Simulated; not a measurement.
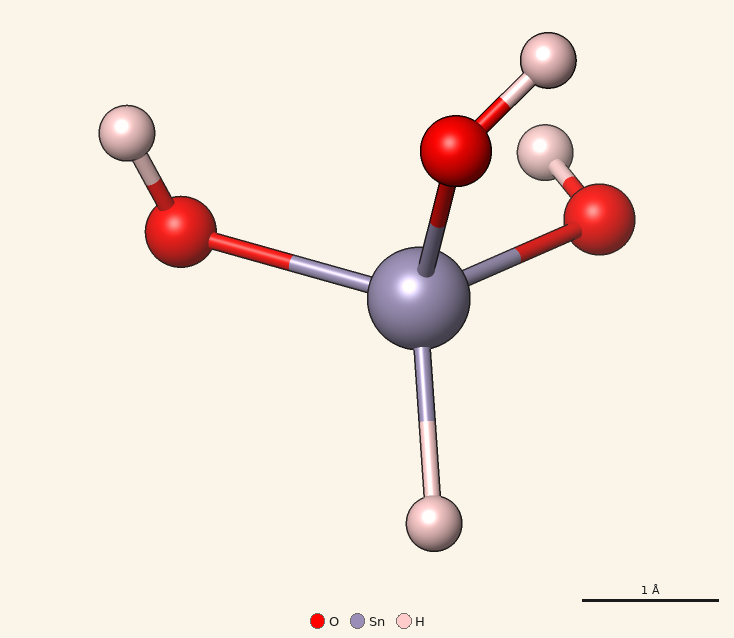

Starting geometry of the run.

Input file:

```yaml
crystal:
  periodic: [false, false, false]
  atoms:
    - {symbol: O, position_ang: [-1.145499, 1.119639, -0.839515]}
    - {symbol: Sn, position_ang: [0.052302, 0.311994, 0.475268]}
    - {symbol: O, position_ang: [1.783994, 0.088231, -0.400149]}
    - {symbol: O, position_ang: [-0.630521, -1.483163, 0.831938]}
    - {symbol: H, position_ang: [-0.729929, 1.198457, -1.702489]}
    - {symbol: H, position_ang: [0.166589, 1.241422, 1.882347]}
    - {symbol: H, position_ang: [1.978376, -0.836167, -0.577360]}
    - {symbol: H, position_ang: [-1.383211, -1.697612, 0.274160]}
basis:
  gaussian: {orbitals: def2-SVP}
hamiltonian: {xc: {name: PBE}}
md: {timestep: 2 fs, n_steps: 20, ensemble: nvt_nose_hoover, temperature: 300, initial_velocities: maxwell_boltzmann, seed: 419}
```

Command:

```sh
dft run in.yaml --threads 4 --pin off --events-out ev --progress --plain --max-ram 10444MiB
```

Result (its end):

```
mean field -12026.65639442 eV, -441.9714705343 hartree, gradient 1.3e-5 eV, S^2 0.000000; 1 other end points of the search recorded, 0 dependent functions left out
the calculation of the forces begins
reference -12026.65643475 eV, -441.9714720167 hartree; 25, 25 occupied and 63, 63 virtual orbitals, 952 factors
md step    20: t =    40.00 fs  T =   331.1 K  F+E_penalty+E_count = -12026.65639442 eV  E_kin = 0.256765 eV  conserved = -12026.40325160 eV  (27 SCF iters)
Total energy: -12026.65643475 eV, -441.9714720167 hartree
Atom 0 at    -1.088914     1.179893    -0.957708 Å, force    -0.814277    -0.126819     1.961640 eV/Å
Atom 1 at     0.052140     0.308438     0.492662 Å, force    -1.514687    -0.473860    -0.363928 eV/Å
Atom 2 at     1.764277     0.145864    -0.449825 Å, force     0.783123     0.211058     0.024247 eV/Å
Atom 3 at    -0.642957    -1.587827     0.856285 Å, force    -0.549076     0.467767    -0.062353 eV/Å
Atom 4 at    -0.560392     1.137199    -1.740914 Å, force     0.970252    -0.077173    -1.446215 eV/Å
Atom 5 at     0.059580     1.258254     1.906028 Å, force     0.131594     0.144697     0.159350 eV/Å
Atom 6 at     1.804145    -0.664533    -0.979306 Å, force    -0.011987    -0.367238    -0.140970 eV/Å
Atom 7 at    -1.640263    -1.615975     0.920322 Å, force     1.005057     0.221568    -0.131771 eV/Å
Dipole moment:    -0.037275    -0.062595     0.025754 e Å
```

Self-consistency was reached.

Time and hardware: the run behind this (8 atoms in its input) needed 14 s of wall time on 4 threads of Arm Neoverse V2. The host was shared with other jobs. The program was a development build.
